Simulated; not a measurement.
# Neighbours in Ga₄As₃P, shell by shell

Ga₄As₃P, cubic, space group P4̄3m (No. 215); a = 5.611 Å. This is the relaxed structure, by r²SCAN.

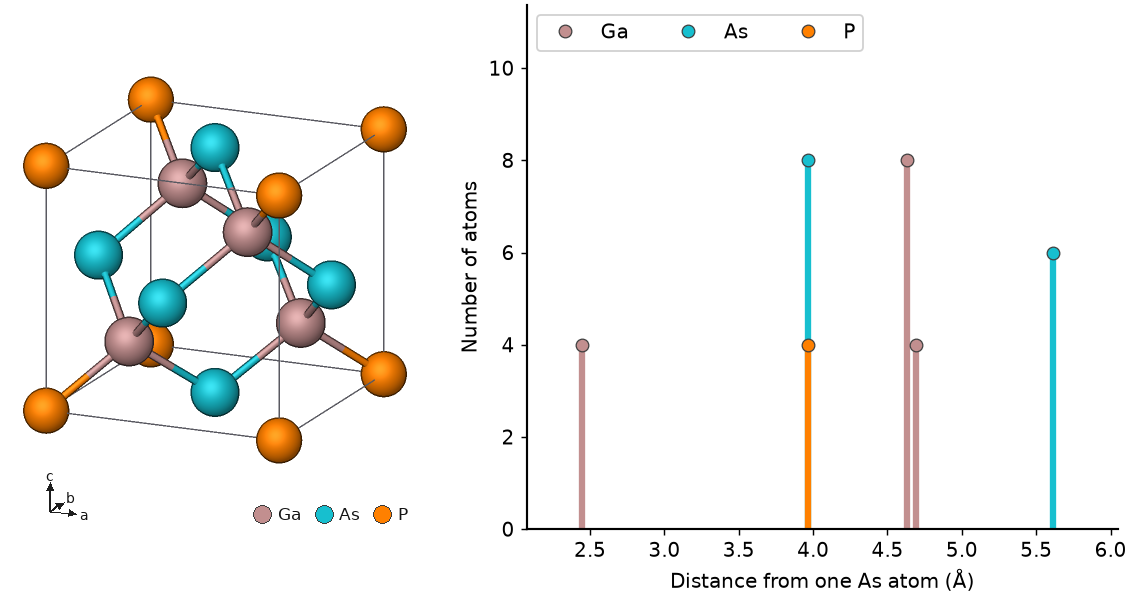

Counting outward from one As, the atoms come in shells: 4 Ga at 2.44 Å, 8 As at 3.97 Å, 4 P at 3.97 Å and 8 Ga at 4.63 Å. A pair distribution function has its peaks at these distances, each broadened by the atoms' motion. The nearest other As atoms lie 3.97 Å away, 1.62 times as far as the first shell.

| distance (Å) | element | atoms |
| --- | --- | --- |
| 2.444 | Ga | 4 |
| 3.967 | As | 8 |
| 3.967 | P | 4 |
| 4.631 | Ga | 8 |
| 4.689 | Ga | 4 |
| 5.611 | As | 6 |

The structure was constructed for the calculation and doesn't come from an experiment.

Measured cost: 45 s on 4 threads of AMD EPYC (Zen 3), shared host (cell relaxation, r2SCAN, Ga4As3P, 8 atoms, k-mesh 4×4×4, cutoff 500 eV).
